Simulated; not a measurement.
Geometry relaxation, with input and output: NaPt$_{2}$

NaPt$_{2}$ (P6/mmm, 3 atoms in the cell), computed with DFT, r2SCAN, dispersion d4, plane waves, PAW.

The structure was built on a prototype by a generator; it need not be a known phase. The run did not end well. Figures and captions count atoms from 1; the log counts them from 0 in places.

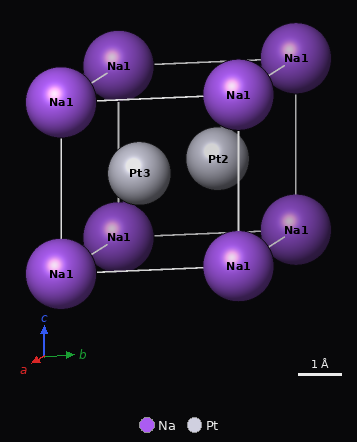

*The input geometry (spheres-only view of the cell of the calculation, seen slightly off an axis; atoms are numbered from 1 in the order of the input).*

## Input
```yaml
crystal:
  lattice:
    - [4.2566271189, 0.0, 0.0]
    - [-2.1283135594, 3.6863472194, 0.0]
    - [0.0, 0.0, 4.1253008139]
  atoms:
    - { symbol: Na, position: [0.0, 0.0, 0.0] }
    - { symbol: Pt, position: [0.3333333333, 0.6666666667, 0.5] }
    - { symbol: Pt, position: [0.6666666667, 0.3333333333, 0.5] }
basis:
  ecutwfc: 500
kpoints:
  mp_grid: { grid: [12, 12, 12] }
hamiltonian:
  xc: r2scan
  dispersion: d4
scf:
  occupations: { method: gaussian, width: 0.1 }
  convergence: { dr2_threshold: 1.0e-11 }
  algorithm: direct_min
output:
  forces: true
  eigenvalues: true
  stress: true
relax:
  adjacent_minimum: "off"
  f_tol: 0.01
  max_steps: 80
  cell: { stress_tol: 0.05 }
```

Command:
```bash
dft run input.yaml --threads 1 --pin off --max-ram 2560MiB --backend cpu --events-out ev --progress --plain --runs-dir out
```

## What the program printed
```
Engine: dft, x86_64-unknown-linux-gnu
Pseudopotentials: kind: paw
Pseudopotential: Na, paw, valence charge 9, recommended cutoff 500 eV (meta_gga), Na.paw
Pseudopotential: Pt, paw, valence charge 18, recommended cutoff 500 eV (meta_gga), Pt.paw
Functional definition: r2SCAN
  parameter k0 = 0.174
  parameter k1 = 0.065
  parameter a1 = 4.9479
  exchange = r2scan_x(k0 = k0, k1 = k1, a1 = a1)
  correlation = r2scan_c
Crystal: 3 atoms, lattice volume = 64.732 Å³
Basis set: ecut = 500 eV, 1653 PW (Γ), exchange–correlation on 128×128×128 points (64 copies of the dense FFT grid, shifted against one another)
Bands: 27, of which v1, the nominal top of the filled ones, is band 23 counted from 1 (22 counted from 0)
Symmetry: 24 space group operations
Space group: P6/mmm (ITA 191), of the structure as read, at distance tolerance 4.0e-5 Å
k-points: 133 of 1728
Non-local potential: Na, projectors of the file, l = 0: 3, l = 1: 2, l = 2: 1
Non-local potential: Pt, projectors of the file, l = 0: 3, l = 1: 2, l = 2: 2, l = 3: 1
PAW form: soft (Blöchl's): semilocal exchange-correlation on the pseudo side does not see the compensation charge
PAW frozen core: Na, regenerated for the run's functional (the file was generated under x = pbe(κ = 0.804, μ = 0.2195149727645171), c = pbe(β = 0.06672455060314922))
PAW frozen core: Pt, regenerated for the run's functional (the file was generated under x = pbe(κ = 0.804, μ = 0.2195149727645171), c = pbe(β = 0.06672455060314922))
PAW one-centre angular grid: Na, 302 points (default); XC on 339 of its mesh's 2595 points in the sphere
PAW one-centre angular grid: Pt, 590 points (default); XC on 160 Gauss nodes
Initial density: superposition of atomic densities (neutral atoms: chi_scale 0, normalization atom), corrected by the library's trained network
Initial wavefunctions: pseudopotential atomic-orbital guess
Functional: x = r2scan, c = r2scan; τ floored in thin density (d = 2e-4 eV/Å³)
SCF iter   1: F=—  HF=-26562.127595 eV  |F-HF|=—  |Δ(HF+E_count)|=         —  Δρ=1.58e-2  dr2=1.59e-1  dr2_τ=3.63e-2  ethr=1.77e-3  ⟨swp⟩=8.2  Hψ=14582  notcnv=0
preconditioner: auto → LDOS  [metal: Δε(μ)=0.004 eV  Ē_g=11.992 eV  σ=0.100 eV  W_gap=0.02  n_scr=20 (ndim 8)  ℏωp=24.0 eV  f_vac=0.024  D(μ)=6.50/eV (n_scr^D=82)  β→1.0]
SCF iter   2: F=—  HF=-26562.119290 eV  |F-HF|=—  |Δ(HF+E_count)|=   8.31e-3  Δρ=6.18e-3  dr2=1.85e-2  dr2_τ=2.04e-3  ethr=3.54e-4  ⟨swp⟩=3.4  Hψ=9575  notcnv=0  defer=24
iter 3 solved again at ethr=1.84e-6 eV; its pass at ethr=4.11e-5 eV (dr2=8.26e-4 eV) is discarded
SCF iter   3: F=—  HF=-26562.112501 eV  |F-HF|=—  |Δ(HF+E_count)|=   6.79e-3  Δρ=1.48e-3  dr2=8.62e-4  dr2_τ=5.80e-5  ethr=1.84e-6  ⟨swp⟩=3.0  Hψ=13878  notcnv=0  defer=3
SCF iter   4: F=—  HF=-26562.112225 eV  |F-HF|=—  |Δ(HF+E_count)|=   2.76e-4  Δρ=2.41e-4  dr2=2.34e-5  dr2_τ=3.31e-6  ethr=1.84e-6  ⟨swp⟩=2.2  Hψ=6700  notcnv=0  defer=3
SCF iter   5: F=—  HF=-26562.112218 eV  |F-HF|=—  |Δ(HF+E_count)|=   6.78e-6  Δρ=1.85e-5  dr2=1.10e-7  dr2_τ=2.22e-8  ethr=5.20e-8  ⟨swp⟩=3.0  Hψ=6987  notcnv=0  defer=3
SCF iter   6: F=—  HF=-26562.112218 eV  |F-HF|=—  |Δ(HF+E_count)|=   5.44e-8  Δρ=2.93e-6  dr2=3.70e-9  dr2_τ=9.64e-10  ethr=2.44e-10  ⟨swp⟩=3.5  Hψ=9507  notcnv=0  defer=3
SCF iter   7: F=—  HF=-26562.112218 eV  |F-HF|=—  |Δ(HF+E_count)|=  4.37e-10  Δρ=8.30e-7  dr2=2.34e-10  dr2_τ=1.80e-11  ethr=8.22e-12  ⟨swp⟩=3.1  Hψ=8646  notcnv=0  defer=3
SCF iter   8: F=—  HF=-26562.112218 eV  |F-HF|=—  |Δ(HF+E_count)|=  1.27e-10  Δρ=1.91e-7  dr2=1.48e-11  dr2_τ=7.86e-13  ethr=1.25e-12 (applied; sched 1.00e-12)  ⟨swp⟩=3.1  Hψ=7068  notcnv=0
SCF iter   9: F=-26562.112218 eV  HF=-26562.112218 eV  |F-HF|=0.00e0  |Δ(HF+E_count)|=  7.28e-12  Δρ=3.18e-8  dr2=2.61e-13  dr2_τ=3.36e-14  ethr=1.02e-12 (applied; sched 1.00e-12)  ⟨swp⟩=2.0  Hψ=6647  notcnv=0
the search or the solves at the SCF's close seem to have found levels that the self-consistency loop had missed (the run counts 2). By its estimate they hold under 1e-12 electrons; where the run keeps them, the occupations were computed again with them
SCF 1 converged in 9 iterations: F = -26562.112218 eV  dr2 = 2.61e-13
  Residual-converged pass: ⟨swp⟩=4.0  Hψ=11649  notcnv=0  max |occ|·‖R‖ = 9.5e-9 eV (tolerance 1.0e-8 eV)  dr2=2.56e-13  dr2_τ=4.00e-14  dr2_onsite=1.56e-13  max |Δocc| = 6.3e-10
  greatest PAW one-centre occupation: 1.000 electrons in one spin orbital (limit 2), on the Pt atom at site 2 (counted from 0), in its partial waves of l = 0
relax step   1: F+E_penalty+E_count = -26562.11221795 eV  Δ(F+E_penalty+E_count) = +0.000e0 eV  max|allowed force component| = 1.480e-16 eV/Å  Δτ_max = 0.0000 Å  P = -0.722 GPa  Ω = 64.732 Å³  (9 SCF iters, accepted)
Crystal: 3 atoms, lattice volume = 63.878 Å³
Basis set: ecut = 500 eV, 1629 PW (Γ), exchange–correlation on 128×128×128 points (64 copies of the dense FFT grid, shifted against one another)
Initial density: handed on by an earlier stage of this run
Initial wavefunctions: those handed on with the density
iter 1 solved again at ethr=4.33e-6 eV; its pass at ethr=1.00e-1 eV (dr2=1.95e-3 eV) is discarded
SCF iter   1: F=—  HF=-26562.099578 eV  |F-HF|=—  |Δ(HF+E_count)|=         —  Δρ=1.83e-3  dr2=3.38e-3  dr2_τ=1.34e-2  ethr=4.33e-6  ⟨swp⟩=5.6  Hψ=20889  notcnv=0
preconditioner: auto → LDOS  [metal: Δε(μ)=0.002 eV  Ē_g=11.935 eV  σ=0.100 eV  W_gap=0.01  n_scr=20 (ndim 8)  ℏωp=24.1 eV  f_vac=0.035  D(μ)=6.40/eV (n_scr^D=70)  β→1.0]
SCF iter   2: F=—  HF=-26562.114999 eV  |F-HF|=—  |Δ(HF+E_count)|=   1.54e-2  Δρ=9.01e-4  dr2=5.83e-4  dr2_τ=6.21e-5  ethr=4.33e-6  ⟨swp⟩=3.5  Hψ=8980  notcnv=0
iter 3 solved again at ethr=2.14e-8 eV; its pass at ethr=1.29e-6 eV (dr2=9.64e-6 eV) is discarded
SCF iter   3: F=—  HF=-26562.114862 eV  |F-HF|=—  |Δ(HF+E_count)|=   1.37e-4  Δρ=1.72e-4  dr2=9.48e-6  dr2_τ=2.61e-6  ethr=2.14e-8  ⟨swp⟩=3.0  Hψ=14064  notcnv=0
SCF iter   4: F=—  HF=-26562.114859 eV  |F-HF|=—  |Δ(HF+E_count)|=   3.34e-6  Δρ=3.77e-6  dr2=5.54e-9  dr2_τ=3.08e-9  ethr=2.11e-8  ⟨swp⟩=2.0  Hψ=6647  notcnv=0
SCF iter   5: F=—  HF=-26562.114859 eV  |F-HF|=—  |Δ(HF+E_count)|=   6.66e-9  Δρ=7.72e-7  dr2=1.91e-10  dr2_τ=1.13e-10  ethr=1.23e-11  ⟨swp⟩=4.0  Hψ=10376  notcnv=0
SCF iter   6: F=—  HF=-26562.114859 eV  |F-HF|=—  |Δ(HF+E_count)|=  3.64e-12  Δρ=1.73e-7  dr2=8.65e-12  dr2_τ=5.26e-13  ethr=1.11e-12 (applied; sched 1.00e-12)  ⟨swp⟩=3.0  Hψ=7127  notcnv=0
SCF iter   7: F=-26562.114859 eV  HF=-26562.114859 eV  |F-HF|=1.09e-11  |Δ(HF+E_count)|=  3.64e-12  Δρ=1.94e-8  dr2=1.68e-13  dr2_τ=2.83e-14  ethr=1.01e-12 (applied; sched 1.00e-12)  ⟨swp⟩=2.0  Hψ=6647  notcnv=0
SCF 2 converged in 7 iterations: F = -26562.114859 eV  dr2 = 1.68e-13
  Residual-converged pass: ⟨swp⟩=4.0  Hψ=11687  notcnv=0  max |occ|·‖R‖ = 9.9e-9 eV (tolerance 1.0e-8 eV)  dr2=1.89e-13  dr2_τ=3.83e-14  dr2_onsite=1.29e-14  max |Δocc| = 3.6e-10
relax step   2: F+E_penalty+E_count = -26562.11485864 eV  Δ(F+E_penalty+E_count) = -2.641e-3 eV  max|allowed force component| = 1.604e-16 eV/Å  Δτ_max = 0.0000 Å  P = +0.082 GPa  Ω = 63.878 Å³  energy of the carried Pulay correction = +1.968e-4 eV  (7 SCF iters, accepted)
Crystal: 3 atoms, lattice volume = 63.366 Å³
iter 1 solved again at ethr=3.34e-6 eV; its pass at ethr=1.00e-1 eV (dr2=1.50e-3 eV) is discarded
SCF iter   1: F=—  HF=-26562.105518 eV  |F-HF|=—  |Δ(HF+E_count)|=         —  Δρ=1.15e-3  dr2=1.48e-3  dr2_τ=9.77e-3  ethr=3.34e-6  ⟨swp⟩=5.8  Hψ=21039  notcnv=0
preconditioner: auto → LDOS  [metal: Δε(μ)=0.001 eV  Ē_g=11.941 eV  σ=0.100 eV  W_gap=0.01  n_scr=20 (ndim 8)  ℏωp=24.2 eV  f_vac=0.026  D(μ)=6.39/eV (n_scr^D=70)  β→1.0]
SCF iter   2: F=—  HF=-26562.116206 eV  |F-HF|=—  |Δ(HF+E_count)|=   1.07e-2  Δρ=5.66e-4  dr2=2.09e-4  dr2_τ=2.16e-5  ethr=3.28e-6  ⟨swp⟩=3.5  Hψ=8320  notcnv=0
```

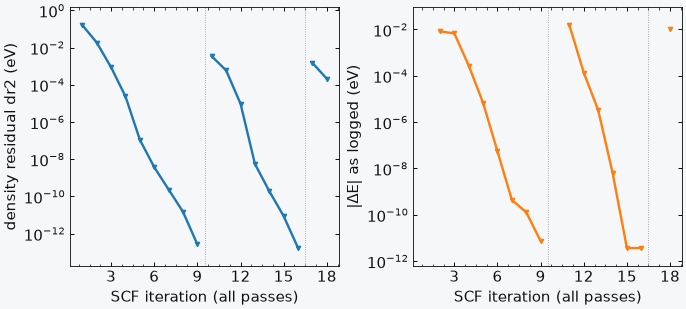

*Convergence of the self-consistent field: density residual dr2 and size of the energy change against the SCF iteration. Dotted lines part the SCF passes that the log prints in full.*

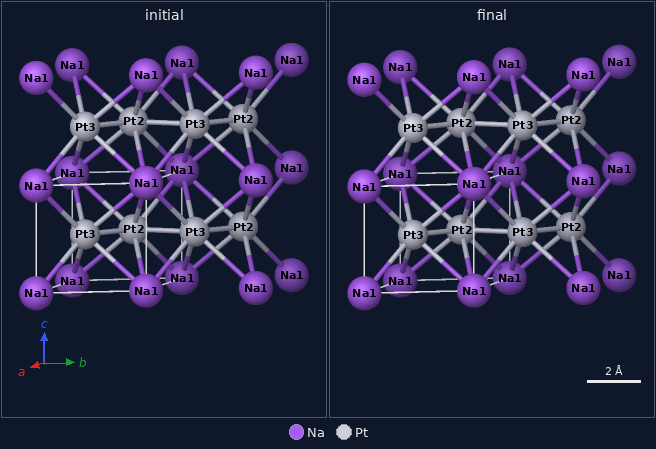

*Before (left) and after (right) the relaxation, at one scale (ball-and-stick view of the cell of the calculation, repeated 1 × 2 × 2, seen slightly off an axis).*

The run was cut off at its time limit before the relaxation converged, so the last structure is only a point on the way. The atoms keep their places relative to the cell (all moves are under 0.005 Å). The volume changes by −1.3 %, with a = b 4.257 → 4.247 Å (−0.2 %), c 4.125 → 4.089 Å (−0.9 %). Among the contacts that change: Na1–Pt2 3.208 → 3.193 Å, Pt2–Pt3 2.458 → 2.452 Å. The space group stays P6/mmm (No. 191). Over 1 geometry step the energy falls by 2.6 meV per cell of the calculation. All forces vanish by symmetry, so only the cell relaxes. The pressure goes from −0.72 to 0.08 GPa. (Atoms are counted from 1 in the order of the input.)

```
Step cancelled. What follows is not a result of the run: it is the report of the last solve that finished, which converged after 7 SCF iterations.
Free energy (F): -26562.114859 eV
Harris-Foulkes:  -26562.114859 eV  (|F-HF|=1.09e-11)
Internal energy: -26562.082824 eV  (E = F + TS)
E sigma→0 (E₀):  -26562.098841 eV
Entropy (-TS):   -0.032035 eV (-10.678 meV/atom)
Fermi energy:    10.344657 eV
--- Per-component energies (eV) ---
  E_band       = -877.072688
  E_kinetic    = 1397.627337
  E_local      = -5963.730534  (includes V_loc(G=0)·N_el)
  E_nonlocal   = 520.447346
  E_hartree    = 2250.952599
  E_xc         = -536.207570
  E_vxc        = -730.337234  (∫ρ·V_xc dr)
  E_paw        = -19228.857287  (= ΣΔE_a)
  E_vpaw       = -652.006180  (= ΣTr[D̂ρ^β])
  E_aug_tail   = 0.000268  (compensation charges beyond the density's cutoff)
  E_vtau       = 49.021084  (kinetic-family band-sum trace: ∫τ·v_τ [+ j·A + Jᵃ·Aᵃ] dr)
  E_ewald      = -5001.494678
  E_disp       = -0.331049  (pairwise vdW)
  E_core_change = -0.489256  (= ΣΔE_core)
  E_smearing   = -0.032035  (= −TS)
  E_closure    = -0.000000  (closes the sum)
  Σ components = -26562.114859   (vs F -26562.114859, Δ=0.00e0)
--- Forces (eV/Å), atoms counted from 1 ---
  atom   1  Na     0.00000000     0.00000000     0.00000000
  atom   2  Pt    -0.00000000     0.00000000    -0.00000000
  atom   3  Pt     0.00000000     0.00000000     0.00000000
  max |Σ_I F_I| component: 1.85e-17 eV/Å
--- Stress (GPa, compression-positive) ---
        0.273754      -0.000000       0.000000
       -0.000000       0.273754       0.000000
       -0.000000       0.000000      -0.428913
  P = ⅓ Tr σ = 0.0395 GPa (0.395 kbar)
--- Band table (eV; the first three rows and the last of 133) ---
  k-point 0: bands = ["-89.4594", "-89.3559", "-43.5342", "-43.5342", "-42.9021", "-42.9021", "-42.7205", "-42.7204", "-42.5719", "-13.1451", "-13.1451", "-13.1350", "3.6022", "6.8234", "7.1888", "7.1888", "7.2338", "7.2338", "7.5245", "7.5245", "9.4857", "9.7596", "9.7596", "14.9806", "18.0271", "18.0271", "19.5852"]
  k-point 1: bands = ["-89.4594", "-89.3559", "-43.5342", "-43.5342", "-42.9021", "-42.9021", "-42.7260", "-42.7150", "-42.5720", "-13.1451", "-13.1451", "-13.1357", "3.6320", "6.8757", "7.1796", "7.1796", "7.2289", "7.2289", "7.5265", "7.5265", "9.5224", "9.7515", "9.7515", "14.5377", "18.1255", "18.1255", "19.7003"]
  k-point 2: bands = ["-89.4594", "-89.3559", "-43.5342", "-43.5342", "-42.9021", "-42.9021", "-42.7313", "-42.7099", "-42.5722", "-13.1450", "-13.1450", "-13.1377", "3.7136", "7.0368", "7.1479", "7.1479", "7.2229", "7.2229", "7.5320", "7.5320", "9.6249", "9.7294", "9.7294", "13.5468", "18.4103", "18.4103", "19.8777"]
  k-point 132: bands = ["-89.4078", "-89.4078", "-43.6046", "-43.2210", "-43.2210", "-42.8277", "-42.7200", "-42.6479", "-42.6479", "-13.1495", "-13.1495", "-13.1430", "4.8369", "6.0238", "6.0238", "6.2251", "7.7803", "7.7803", "9.3754", "9.3754", "10.4804", "10.7997", "10.7997", "11.9225", "12.2128", "14.6050", "14.6050"]
End of that report.
Error: SIGTERM received: cancelled by the caller after 2 completed SCF iterations
```

## Trajectory as extended XYZ (Å, eV, eV/Å), 2 frames, from step=1 to step=2
```
3
Lattice="4.2566 0.0000 0.0000 -2.1283 3.6863 0.0000 0.0000 0.0000 4.1253" Properties=species:S:1:pos:R:3:forces:R:3 step=1 energy=-26562.11222 pressure_GPa=-0.72
Na    0.0000    0.0000    0.0000    0.0000   0.0000   0.0000
Pt    0.0000    2.4576    2.0627    0.0000   0.0000   0.0000
Pt    2.1283    1.2288    2.0627    0.0000   0.0000   0.0000
3
Lattice="4.2473 0.0000 0.0000 -2.1237 3.6783 0.0000 0.0000 0.0000 4.0887" Properties=species:S:1:pos:R:3:forces:R:3 step=2 energy=-26562.11486 pressure_GPa=0.08
Na    0.0000    0.0000    0.0000    0.0000   0.0000   0.0000
Pt    0.0000    2.4522    2.0444    0.0000   0.0000   0.0000
Pt    2.1237    1.2261    2.0444    0.0000   0.0000   0.0000
```

## Outcome

- outcome: stopped at the time limit
- space group (tolerance 0.01 Å): P6/mmm (191)
- final cell: a = 4.247 Å, b = 4.247 Å, c = 4.089 Å, α = 90.00°, β = 90.00°, γ = 120.00°
- hardware: 1 thread of Intel Xeon (Granite Rapids), 192 GiB of memory available, shared host
- wall time: 2 min
- peak memory: 1 GiB

Settings chosen away from the usual ones: scf.convergence.dr2_threshold set to 1e-11; hamiltonian.dispersion set to d4; scf.algorithm set to direct_min. The run was cut off by its time limit, so the output is incomplete.
